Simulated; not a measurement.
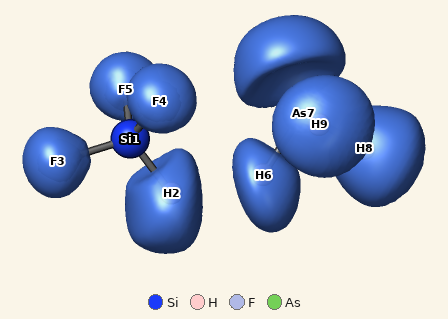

F₃HSi···AsH₃. Isosurface of the ELF at 0.8 (blue), seen from one side. Core shells and regions of very low density are left out.

Not at a stationary point (largest force 0.7 eV/Å).

Computed with RKS B3LYP-D4/def2-SVP.

```yaml
atoms:
  - { symbol: Si, position_ang: [-0.6980, 0.4664, -1.4233] }
  - { symbol: H, position_ang: [-1.3039, 0.5832, -0.1249] }
  - { symbol: F, position_ang: [-1.3807, 1.4477, -2.4976] }
  - { symbol: F, position_ang: [0.8624, 0.8465, -1.3258] }
  - { symbol: F, position_ang: [-0.8154, -1.0332, -1.9817] }
  - { symbol: H, position_ang: [-0.2454, -0.1304, 1.3226] }
  - { symbol: As, position_ang: [0.9841, -1.0108, 1.3998] }
  - { symbol: H, position_ang: [0.7162, -1.3458, 2.8693] }
  - { symbol: H, position_ang: [1.8808, 0.1765, 1.7615] }
```

**Where are the electrons localised?**

The ELF exceeds this value in four regions around hydrogen nuclei, one lobe on As, pointing away from the bonds (lone pairs) and three regions wrapped around F (its lone pairs, merged into a ring or cap).

Values along some short contacts:
H2···H6 (1.93 Å): the ELF dips to about 0.10 between them. Si–F (1.60 Å): the ELF peaks at about 0.85 in the valence shell of F, 0.6 Å from its nucleus, and is about 0.35 at the midpoint.

The B3LYP-D4/def2-SVP relaxation behind this (9 atoms in its input) needed 53 s on 2 threads of Intel Xeon Platinum 8375C (Ice Lake), with a peak memory of 0.29 GiB. Launch command: `dft run input.yaml --threads 2 --pin off --max-ram 3072MiB --backend cpu --events-out ev --progress --plain --runs-dir out`. The host was shared with other jobs. The program was a development build.
